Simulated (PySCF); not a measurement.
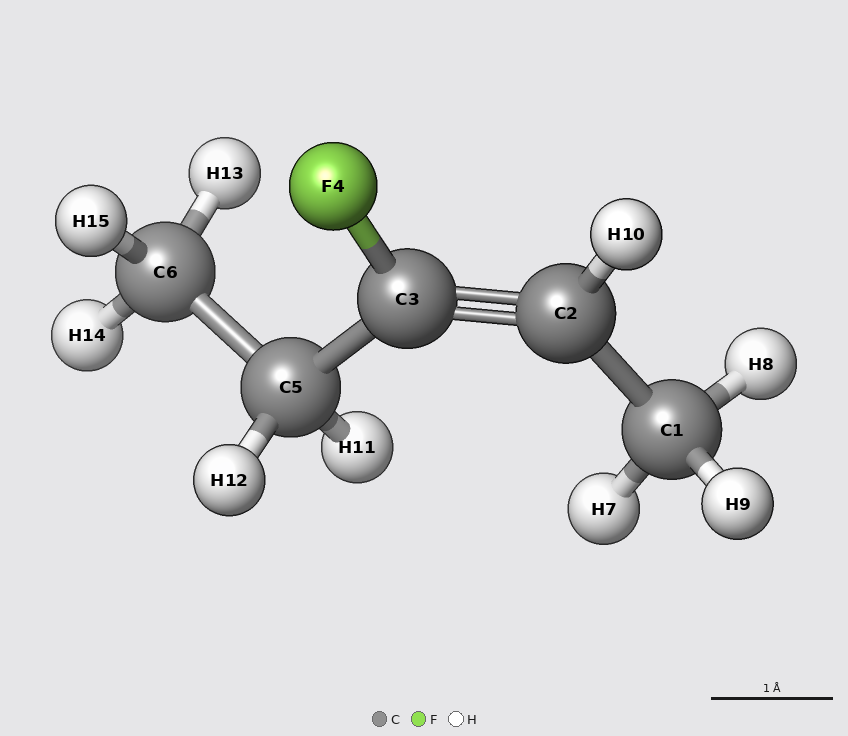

Geometry: an image of a reaction path computed with GFN2-xTB, not a minimum.

Describe the coordination of atom 5.

C5 has 4 neighbours (C3 at 1.50, C6 at 1.53, H11 at 1.09, H12 at 1.09 Å); the arrangement is tetrahedral.

What is the geometry at C2?

C2 has 3 neighbours (C1 at 1.49, C3 at 1.32, H10 at 1.08 Å); the arrangement is trigonal planar.

What is the geometry at C3?

C3 has 3 neighbours (C2 at 1.32, F4 at 1.36, C5 at 1.50 Å); the arrangement is trigonal planar.

What is the geometry at C1?

C1 has 4 neighbours (C2 at 1.49, H7 at 1.09, H8 at 1.09, H9 at 1.09 Å); the arrangement is tetrahedral.

What is the dihedral angle C1–C2–C3–C5?

1° in size, that is syn (eclipsed).

Run time: the PBE0/pcSseg-1 NMR shielding run behind this (15 atoms in its input) took 41 s of wall time on one thread (processor not recorded).
